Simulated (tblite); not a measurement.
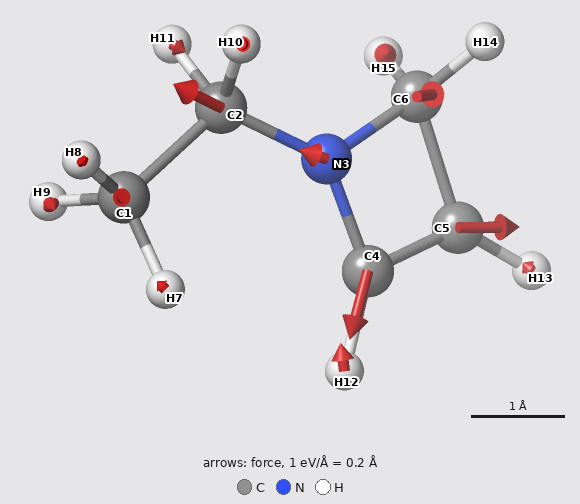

Starting geometry of C$_{5}$H$_{9}$N (charge +1, multiplicity 2) with the computed forces as red arrows. A ball-and-stick model, seen at a tilt.

The calculation used GFN2-xTB geometry optimisation, gas phase in tblite 0.8.0. 

Q: What follows when this structure is relaxed?

A: It isn't relaxed: the largest force vector, on C4, is 3.92 eV/Å. The final displacements have little in common with the starting forces (cosine between the two patterns 0.18). The atom that moves furthest after the best rigid fit is H9 (0.70 Å). Largest moves by element: H 0.70 Å, C 0.18 Å, N 0.17 Å. Among the contacts that change: N3–C6 1.405 → 1.474 Å, C2–N3 1.347 → 1.406 Å, C4–C5 1.326 → 1.382 Å, C6–H15 1.140 → 1.091 Å. Among the angles between lasting bonds that change: C5–C6–H15 105.6° → 116.0°, N3–C4–H12 138.9° → 128.9°, C5–C4–H12 127.8° → 136.7°. Among other motions, torsion angles change about C1–C2 by about 40°. Over 84 geometry steps the energy falls by 17.2 kcal/mol. Cost: 0.38 s on 1 thread of Arm Neoverse V1 (shared host).
